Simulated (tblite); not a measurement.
Geometry relaxation of C₅H₁₄GeS

System: C₅H₁₄GeS.
Method: GFN2-xTB geometry optimisation, gas phase (tblite 0.8.0).

It belongs to a series of runs on one base structure; here: C replaced by Ge.

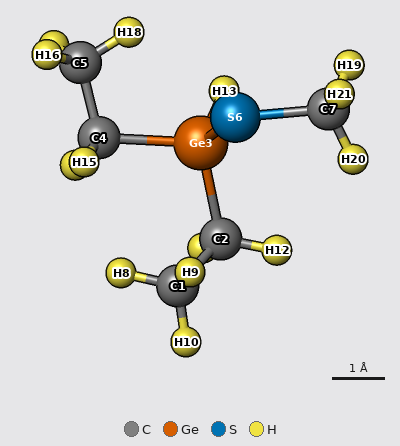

The starting structure (ball-and-stick view, seen at a tilt; atoms are numbered from 1 in the order of the input). Sticks mark near contacts. Bond lengths as drawn: C–C 1.49 to 1.51 Å, C–Ge 1.96 Å, C–H 1.10 to 1.13 Å, C–S 1.81 Å, Ge–H 1.53 Å and Ge–S 2.20 Å.

### Results in brief

| quantity | value |
| --- | --- |
| outcome | converged |
| total energy | −626.4754 eV |
| hardware | 1 CPU thread, shared host |
| wall time | 2.4 s |
| peak memory | 0.18 GiB |

### The input
```
{"job": {"kind": "relax", "xc": "GFN2-xTB", "basis": "xTB"}, "charge": 0, "multiplicity": 1}
C     -1.449600    -1.956600     0.260400
C     -0.756700    -1.474800    -0.992300
Ge     0.110300     0.230800    -0.577800
C     -1.284700     1.289000     0.307600
C     -0.788200     2.695400     0.378200
S      1.739200     0.040300     0.882300
C      3.221700    -0.735200     0.204400
H     -2.188200    -1.181100     0.614000
H     -0.680300    -1.993700     1.069700
H     -1.955600    -2.933700     0.152900
H     -1.556700    -1.306900    -1.747400
H     -0.029300    -2.207100    -1.377000
H      0.490800     1.012900    -1.837700
H     -2.261300     1.179800    -0.183200
H     -1.310200     0.896100     1.364900
H     -0.802100     3.025200     1.442200
H     -1.412700     3.361800    -0.273600
H      0.258000     2.712400     0.007700
H      3.686300    -0.129300    -0.602400
H      2.977000    -1.766100    -0.120000
H      3.983600    -0.742400     1.026600
```

The first line tells a small driver script what to run in tblite; the rest is the geometry in Å.

Launched with:
```bash
OMP_NUM_THREADS=1 python <driver script> task.json out
```

### Log
```
step      E/eV     max force
  0    -625.74783    1.563
  1    -625.95294    0.667
  2    -626.02811    0.485
  3    -626.07071    0.469
  4    -626.11059    0.391
  5    -626.13659    0.377
  6    -626.15775    0.379
  7    -626.17302    0.251
  8    -626.18647    0.240
  9    -626.20067    0.327
 10    -626.21578    0.314
 11    -626.22817    0.208
 12    -626.23765    0.212
 13    -626.24657    0.252
 14    -626.25614    0.318
 15    -626.26557    0.294
 16    -626.27357    0.199
 17    -626.28017    0.184
 18    -626.28672    0.254
 19    -626.29366    0.271
 20    -626.29984    0.177
 21    -626.30453    0.160
 22    -626.30836    0.149
 23    -626.31227    0.212
 24    -626.31655    0.205
 25    -626.32049    0.145
 26    -626.32346    0.132
 27    -626.32593    0.133
 28    -626.32858    0.173
 29    -626.33147    0.152
 30    -626.33418    0.114
 31    -626.33651    0.134
 32    -626.33891    0.143
 33    -626.34211    0.155
 34    -626.34686    0.172
 35    -626.35336    0.215
 36    -626.36087    0.220
 37    -626.36862    0.257
 38    -626.37632    0.244
 39    -626.38424    0.234
 40    -626.39219    0.236
 41    -626.39709    0.239
 42    -626.39607    0.375
 43    -626.40408    0.135
 44    -626.40576    0.092
 45    -626.40970    0.104
 46    -626.41111    0.107
 47    -626.41351    0.090
 48    -626.41488    0.081
 49    -626.41714    0.122
 50    -626.41999    0.151
 51    -626.42395    0.186
 52    -626.42762    0.204
 53    -626.43068    0.273
 54    -626.43605    0.217
 55    -626.44231    0.156
 56    -626.44678    0.185
 57    -626.45120    0.187
 58    -626.45371    0.130
 59    -626.45489    0.094
 60    -626.45605    0.095
 61    -626.45718    0.095
 62    -626.45909    0.073
 63    -626.45984    0.068
 64    -626.46055    0.050
 65    -626.46100    0.048
 66    -626.46149    0.054
 67    -626.46192    0.056
 68    -626.46231    0.040
 69    -626.46259    0.030
 70    -626.46278    0.032
 71    -626.46294    0.030
 72    -626.46311    0.029
 73    -626.46330    0.028
 74    -626.46349    0.037
 75    -626.46370    0.033
 76    -626.46392    0.029
 77    -626.46419    0.033
 78    -626.46451    0.043
 79    -626.46488    0.046
 80    -626.46522    0.040
 81    -626.46551    0.032
 82    -626.46575    0.031
 83    -626.46597    0.032
 84    -626.46615    0.038
 85    -626.46631    0.031
 86    -626.46642    0.020
 87    -626.46649    0.018
 88    -626.46656    0.019
 89    -626.46664    0.021
 90    -626.46672    0.017
 91    -626.46681    0.015
 92    -626.46690    0.021
 93    -626.46699    0.020
 94    -626.46710    0.022
 95    -626.46722    0.024
 96    -626.46735    0.023
 97    -626.46751    0.027
 98    -626.46769    0.028
 99    -626.46789    0.032
100    -626.46805    0.029
101    -626.46818    0.030
102    -626.46829    0.027
103    -626.46841    0.030
104    -626.46854    0.029
105    -626.46865    0.025
106    -626.46874    0.018
107    -626.46883    0.024
108    -626.46892    0.031
109    -626.46901    0.023
110    -626.46910    0.017
111    -626.46920    0.020
112    -626.46933    0.036
113    -626.46950    0.047
114    -626.46967    0.036
115    -626.46977    0.022
116    -626.46982    0.021
117    -626.46986    0.018
118    -626.46992    0.019
119    -626.46998    0.016
120    -626.47003    0.014
121    -626.47007    0.013
122    -626.47011    0.014
123    -626.47016    0.016
124    -626.47022    0.019
125    -626.47029    0.022
126    -626.47036    0.018
127    -626.47044    0.020
128    -626.47055    0.024
129    -626.47071    0.026
130    -626.47090    0.028
131    -626.47108    0.033
132    -626.47125    0.036
133    -626.47144    0.036
134    -626.47170    0.041
135    -626.47206    0.048
136    -626.47251    0.043
137    -626.47187    0.111
138    -626.47321    0.046
139    -626.47343    0.044
140    -626.47395    0.032
141    -626.47410    0.028
142    -626.47432    0.020
143    -626.47439    0.016
144    -626.47448    0.017
145    -626.47458    0.017
146    -626.47463    0.013
147    -626.47467    0.012
148    -626.47469    0.013
149    -626.47472    0.013
150    -626.47476    0.011
151    -626.47479    0.014
152    -626.47483    0.017
153    -626.47488    0.019
154    -626.47494    0.019
155    -626.47502    0.017
156    -626.47508    0.016
157    -626.47513    0.020
158    -626.47518    0.021
159    -626.47522    0.015
160    -626.47526    0.016
161    -626.47530    0.012
162    -626.47534    0.019
163    -626.47538    0.020
164    -626.47541    0.013
165    -626.47542    0.008
```

### Trajectory as extended XYZ (Å, eV, eV/Å), 5 of the 166 frames kept, from step=0 to step=165
```
21
Properties=species:S:1:pos:R:3:forces:R:3 step=0 energy=-625.74783
C    -1.4496   -1.9566    0.2604   -0.0330   0.3330   1.3160
C    -0.7567   -1.4748   -0.9923   -0.6440  -0.6250  -0.9020
Ge    0.1103    0.2308   -0.5778   -0.2670  -0.0410  -0.8240
C    -1.2847    1.2890    0.3076    0.0450  -1.1030   1.1060
C    -0.7882    2.6954    0.3782    0.0200   1.5570   0.0340
S     1.7392    0.0403    0.8823    0.2150   0.3510   0.8720
C     3.2217   -0.7352    0.2044    1.0670  -0.2460  -0.2810
H    -2.1882   -1.1811    0.6140    0.5160  -0.9360  -0.4920
H    -0.6803   -1.9937    1.0697   -0.6300  -0.3800  -0.3790
H    -1.9556   -2.9337    0.1529    0.3520   0.5690   0.0660
H    -1.5567   -1.3069   -1.7474    0.7530  -0.1420   0.1100
H    -0.0293   -2.2071   -1.3770   -0.4800   0.0520   0.0630
H     0.4908    1.0129   -1.8377    0.2410  -0.0510  -0.0760
H    -2.2613    1.1798   -0.1832    0.3000   0.0150   0.3890
H    -1.3102    0.8961    1.3649   -0.5070   0.1920  -0.9880
H    -0.8021    3.0252    1.4422    0.0140   0.2470  -0.9790
H    -1.4127    3.3618   -0.2736    0.6970  -0.3520   0.7670
H     0.2580    2.7124    0.0077   -0.5580   0.5330   0.3280
H     3.6863   -0.1293   -0.6024   -0.5850  -0.4700   0.2940
H     2.9770   -1.7661   -0.1200    0.3560   0.6850   0.1260
H     3.9836   -0.7424    1.0266   -0.8720  -0.1890  -0.5510
21
Properties=species:S:1:pos:R:3:forces:R:3 step=41 energy=-626.39709
C    -1.4150   -2.2188    0.2525   -0.0970  -0.0060   0.0600
C    -0.6351   -1.5631   -0.8746   -0.0140   0.0390   0.0480
Ge    0.1083    0.2213   -0.3484    0.2090   0.1160   0.0000
C    -1.2223    1.4966    0.4145   -0.0220  -0.0340   0.0160
C    -0.7615    2.9540    0.3759   -0.0410  -0.1580   0.0430
S     1.7786   -0.0178    1.1338   -0.1830   0.0730   0.0200
C     3.0177   -0.7587    0.0341    0.0750  -0.0560  -0.0930
H    -2.2607   -1.6064    0.5561   -0.0170   0.1170  -0.0150
H    -0.7881   -2.3724    1.1309    0.0380  -0.0030  -0.0770
H    -1.8103   -3.1783   -0.0662    0.0170  -0.1560  -0.0030
H    -1.2732   -1.3998   -1.7429   -0.0080  -0.0870   0.0070
H     0.1818   -2.2168   -1.1817   -0.0070   0.0080  -0.0610
H     0.7722    0.8466   -1.5903   -0.0040  -0.0170   0.0030
H    -2.1595    1.3884   -0.1305   -0.0360  -0.0050   0.0240
H    -1.4181    1.1777    1.4399    0.0550   0.0540   0.0020
H    -1.1818    3.4986    1.2136   -0.0970   0.1390   0.0270
H    -1.0785    3.4234   -0.5479   -0.0160   0.0670  -0.0920
H     0.3196    3.0398    0.4348    0.0990  -0.0760   0.0690
H     3.2067   -0.1023   -0.8080   -0.0320   0.0410  -0.0880
H     2.6852   -1.7335   -0.3100    0.0020  -0.0070   0.0090
H     3.9248   -0.8617    0.6139    0.0820  -0.0490   0.1000
21
Properties=species:S:1:pos:R:3:forces:R:3 step=82 energy=-626.46575
C    -1.3922   -2.2239    0.2503    0.0020  -0.0020  -0.0110
C    -0.6515   -1.5385   -0.8879   -0.0070   0.0010  -0.0050
Ge    0.1019    0.2493   -0.3566    0.0030   0.0070   0.0050
C    -1.2174    1.4999    0.4738   -0.0050  -0.0190  -0.0070
C    -0.7678    2.9511    0.3866    0.0010  -0.0040  -0.0030
S     1.7899    0.0128    1.0906   -0.0050  -0.0130  -0.0100
C     3.0154   -0.7900    0.0045    0.0110   0.0100  -0.0020
H    -2.2542   -1.6330    0.5556    0.0140  -0.0030   0.0090
H    -0.7412   -2.3476    1.1153    0.0000   0.0090  -0.0200
H    -1.7425   -3.2077   -0.0586   -0.0120  -0.0030   0.0200
H    -1.3215   -1.3788   -1.7323   -0.0110  -0.0030   0.0020
H     0.1586   -2.1771   -1.2440    0.0080   0.0150   0.0100
H     0.7120    0.8891   -1.6152    0.0090   0.0010  -0.0040
H    -2.1826    1.3762   -0.0182   -0.0020  -0.0070  -0.0060
H    -1.3442    1.2129    1.5188   -0.0070  -0.0010  -0.0130
H    -1.5010    3.6076    0.8515    0.0090   0.0150   0.0190
H    -0.6466    3.2530   -0.6521    0.0000  -0.0060  -0.0100
H     0.1874    3.0821    0.8912   -0.0100   0.0100   0.0140
H     3.1838   -0.1764   -0.8757   -0.0040  -0.0010  -0.0110
H     2.6756   -1.7812   -0.2819    0.0000   0.0150   0.0270
H     3.9293   -0.8629    0.5838    0.0080  -0.0220  -0.0040
21
Properties=species:S:1:pos:R:3:forces:R:3 step=124 energy=-626.47022
C    -1.3338   -2.1934    0.2839    0.0020  -0.0060  -0.0060
C    -0.6522   -1.5165   -0.8955    0.0060   0.0040  -0.0020
Ge    0.1211    0.2688   -0.3888    0.0000  -0.0060   0.0030
C    -1.2398    1.4950    0.4065    0.0020   0.0020  -0.0060
C    -0.7914    2.9485    0.4261   -0.0010   0.0040  -0.0040
S     1.7962    0.0289    1.0720    0.0060   0.0060  -0.0080
C     3.0004   -0.8294    0.0034    0.0010  -0.0020   0.0050
H    -2.1439   -1.5739    0.6645   -0.0020   0.0010  -0.0010
H    -0.6232   -2.3560    1.0929    0.0030   0.0070   0.0070
H    -1.7485   -3.1574   -0.0057    0.0000  -0.0140  -0.0070
H    -1.3645   -1.3548   -1.7042   -0.0060  -0.0050   0.0060
H     0.1380   -2.1566   -1.2904    0.0000  -0.0020  -0.0030
H     0.7498    0.8965   -1.6451   -0.0100   0.0020   0.0000
H    -2.1622    1.3949   -0.1667   -0.0120   0.0060   0.0000
H    -1.4498    1.1593    1.4228   -0.0020  -0.0090  -0.0010
H    -1.5678    3.5837    0.8485   -0.0070   0.0130   0.0120
H    -0.5748    3.2949   -0.5826    0.0060   0.0050  -0.0070
H     0.1092    3.0602    1.0260    0.0120  -0.0030   0.0030
H     3.1394   -0.2724   -0.9189    0.0010  -0.0010   0.0030
H     2.6578   -1.8377   -0.2080   -0.0050  -0.0020   0.0030
H     3.9311   -0.8659    0.5590    0.0040   0.0010   0.0020
21
Properties=species:S:1:pos:R:3:forces:R:3 step=165 energy=-626.47542
C    -1.1803   -2.2274    0.3216    0.0000  -0.0010   0.0010
C    -0.6420   -1.5104   -0.9072   -0.0020   0.0020   0.0020
Ge    0.0710    0.3215   -0.4797   -0.0050   0.0010  -0.0030
C    -1.2973    1.5584    0.2847   -0.0020  -0.0010   0.0010
C    -0.7540    2.9598    0.5227   -0.0010   0.0010  -0.0060
S     1.7681    0.2055    0.9701    0.0020  -0.0080   0.0000
C     2.8918   -0.8814    0.0298    0.0010  -0.0030  -0.0020
H    -2.0085   -1.6711    0.7568   -0.0010   0.0030  -0.0020
H    -0.4047   -2.3247    1.0801    0.0030   0.0000   0.0000
H    -1.5364   -3.2242    0.0656    0.0030  -0.0030   0.0000
H    -1.4303   -1.3945   -1.6507    0.0020  -0.0030  -0.0010
H     0.1488   -2.1015   -1.3720   -0.0020   0.0030   0.0040
H     0.6558    0.9056   -1.7776   -0.0010   0.0010   0.0000
H    -2.1479    1.5943   -0.3971    0.0000   0.0030  -0.0010
H    -1.6530    1.1352    1.2251    0.0000   0.0000   0.0020
H    -1.5248    3.6065    0.9386   -0.0020   0.0020   0.0040
H    -0.4047    3.3970   -0.4110    0.0030   0.0030   0.0000
H     0.0829    2.9275    1.2175   -0.0030   0.0010  -0.0010
H     3.0164   -0.5007   -0.9800    0.0030   0.0020  -0.0010
H     2.4977   -1.8929    0.0106    0.0010  -0.0030   0.0000
H     3.8426   -0.8659    0.5516   -0.0020   0.0010   0.0020
```

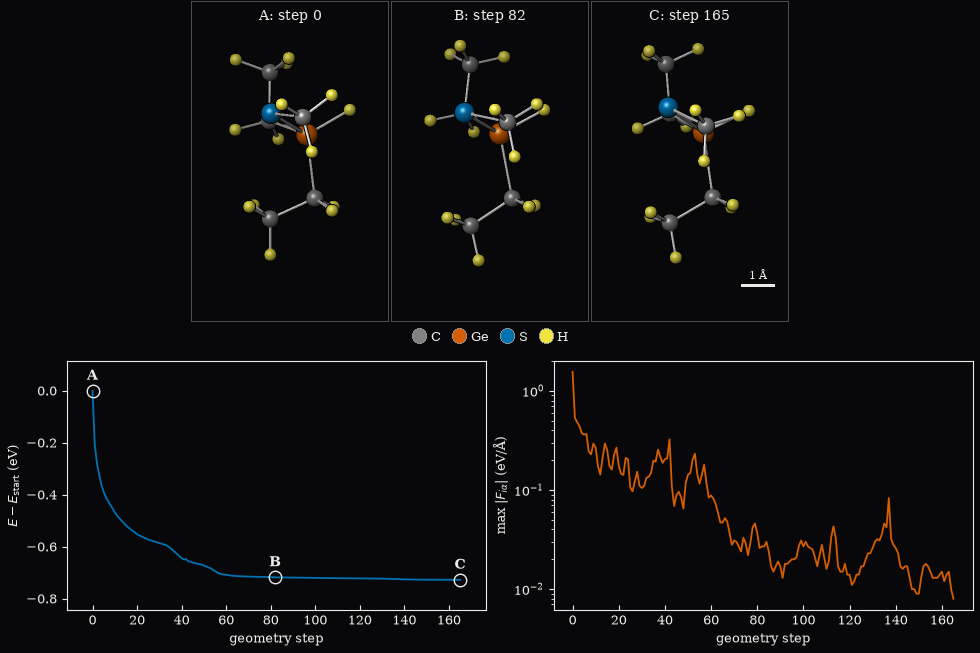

Frames of the relaxation (ball-and-stick view, seen at an oblique angle) above the curves, on which the letters mark them (steps are counted from 0).

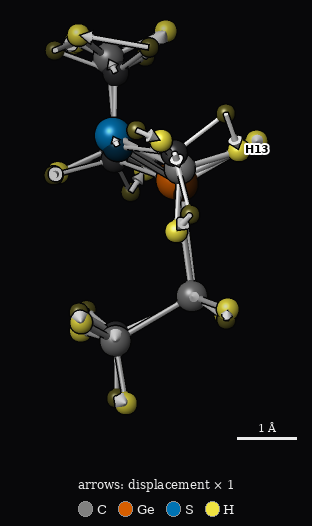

Start (faint) and end (solid) with the displacements as white arrows, at true length (ball-and-stick view, seen at an oblique angle). The two geometries are laid on each other by the best rigid fit. The largest move after the best rigid fit is that of H18, 1.23 Å. By element the largest moves are H 1.23 Å, C 0.40 Å, S 0.21 Å, Ge 0.14 Å. Among the contacts that change: C2–Ge3 1.958 → 2.012 Å, C1–H8 1.128 → 1.088 Å, Ge3–S6 2.196 → 2.235 Å, C7–H21 1.121 → 1.085 Å. Among the angles that change: Ge3–S6–C7 113.4° → 99.5°, C2–Ge3–C4 104.5° → 113.7°, S6–Ge3–H13 114.0° → 106.2°. Over 165 geometry steps the energy falls by 0.728 eV. Largest force component: 1.6 eV/Å at the start, 0.008 eV/Å at the end. (Atoms are counted from 1 in the order of the input.)

Hardware: one thread of Arm Neoverse N1. The machine was shared with other jobs.
